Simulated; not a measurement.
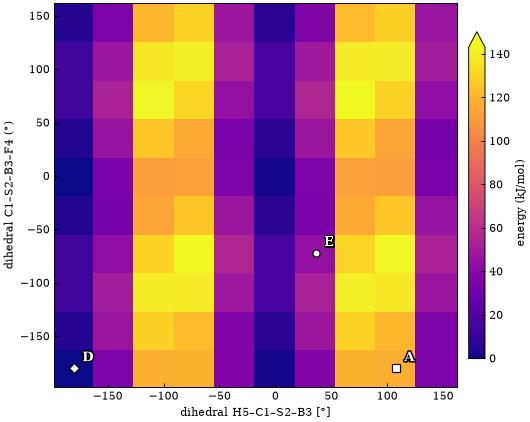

CH3BFS, SMILES [CH2+]SBF, charge +1. 
- First axis: dihedral H5–C1–S2–B3. Second axis: dihedral C1–S2–B3–F4.
- Nothing is relaxed (all other coordinates rigid).
- The grid has 10 × 10 points; 83 points were computed and 17 follow by symmetry.
- Points are written as (first, second).
- All energies are given in kJ/mol relative to the relaxed molecule at the same level.
- Energies and slopes of some neighbouring points disagree (a jump in structure or state, or too coarse a mesh).
- Level of theory: RKS PBE0-D4/def2-TZVP.

In the figure: one coloured cell a grid point, one colour for all values above the top of the scale, lettered points.

Q: Is E the lowest point of the computed grid?

A: No. E lies 45 kJ/mol above the lowest grid point, which is at (−180°, −180°).

Q: Rank the lettered points by energy, lowest first.

A: D (−0.11 kJ/mol), E (45 kJ/mol), A (118 kJ/mol).

The run behind this (7 atoms in its input) needed 6.4 min of wall time on one thread of Arm Neoverse V2. The command was `dft run input.yaml --threads 1 --pin off --max-ram 2560MiB --backend cpu --events-out ev --progress --plain --runs-dir out`. The host was shared, and the program was a development build.
